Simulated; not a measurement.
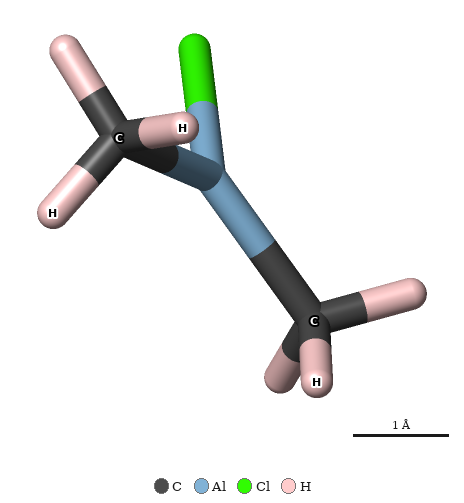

Figure 1. The structure (stick view, seen at a tilt). Sticks mark near contacts. Bond lengths as drawn: Al–C 1.89 Å, Al–Cl 2.08 Å and C–H 1.08 Å.

## Single-point calculation, with input and output: C₂H₆AlCl (charge +1)

System: C₂H₆AlCl, charge +1, multiplicity 2.
Method: HF/STO-3G, UHF.

The geometry was optimised with HF/STO-3G.

The input:
```yaml
crystal:
  periodic: [false, false, false]
  atoms:
    - {symbol: C, position_ang: [-0.503002, 1.320767, -0.961651]}
    - {symbol: Al, position_ang: [-0.242962, -0.433056, -0.310474]}
    - {symbol: C, position_ang: [0.721536, -0.916634, 1.239630]}
    - {symbol: Cl, position_ang: [-1.096187, -1.990052, -1.397778]}
    - {symbol: H, position_ang: [-1.101212, 1.350203, -1.862272]}
    - {symbol: H, position_ang: [-0.997430, 1.943181, -0.225985]}
    - {symbol: H, position_ang: [0.442110, 1.799289, -1.187261]}
    - {symbol: H, position_ang: [0.096668, -1.441691, 1.951133]}
    - {symbol: H, position_ang: [1.133410, -0.054852, 1.748413]}
    - {symbol: H, position_ang: [1.547170, -1.577155, 1.006346]}
basis:
  gaussian:
    orbitals: STO-3G
total_charge: 1
magnetization:
  spin_polarized: true
  initial_magnetization: 1
hamiltonian:
  xc: hf
```

Run on 1 thread of Arm Neoverse V1, 24 GiB of memory available, shared host.

Command:
```bash
dft run run.yaml --threads 1 --pin off --max-ram 3480MiB --events-out events.jsonl --progress --plain --runs-dir runs
```

Output:
```
Functional definition: HF
  name "HF"
  exchange = exact_x
  correlation = 0
405 factors; integrals over basis functions are off by at most 7.7e-5 eV
mean field evaluation 1: about -20997.5696 eV, gradient 1.4e1 eV
mean field evaluation 2: about -20997.6299 eV, gradient 1.4e1 eV
mean field evaluation 4: about -20999.8157 eV, gradient 1.3e0 eV
mean field evaluation 8: about -20999.8503 eV, gradient 7.4e-4 eV
mean field evaluation 16: about -20999.6908 eV, gradient 8.0e-1 eV
mean field evaluation 32: about -20999.1647 eV, gradient 5.2e0 eV
mean field evaluation 64: about -20999.8783 eV, gradient 1.5e-2 eV
mean field evaluation 96: about -20986.2813 eV, gradient 1.5e1 eV
mean field evaluation 128: about -20997.5249 eV, gradient 9.2e0 eV
mean field evaluation 160: about -20999.0864 eV, gradient 1.3e0 eV
mean field evaluation 192: about -20998.5906 eV, gradient 1.5e0 eV
mean field -20999.87833183 eV, -771.7312944658 hartree, gradient 4.3e-6 eV, S^2 0.754764; 4 other end points of the search recorded, 0 dependent functions left out
reference -20999.87833183 eV, -771.7312944658 hartree; 24, 23 occupied and 10, 11 virtual orbitals, 405 factors
Total energy: -20999.87833183 eV, -771.7312944658 hartree
```

Summary:

```tsv
quantity	value
outcome	converged
total energy	−771.731294 hartree
basis functions	34
⟨S²⟩	0.755
SCF solution under orbital rotations	stable
wall time	1.4 s
peak memory	0.082 GiB
```
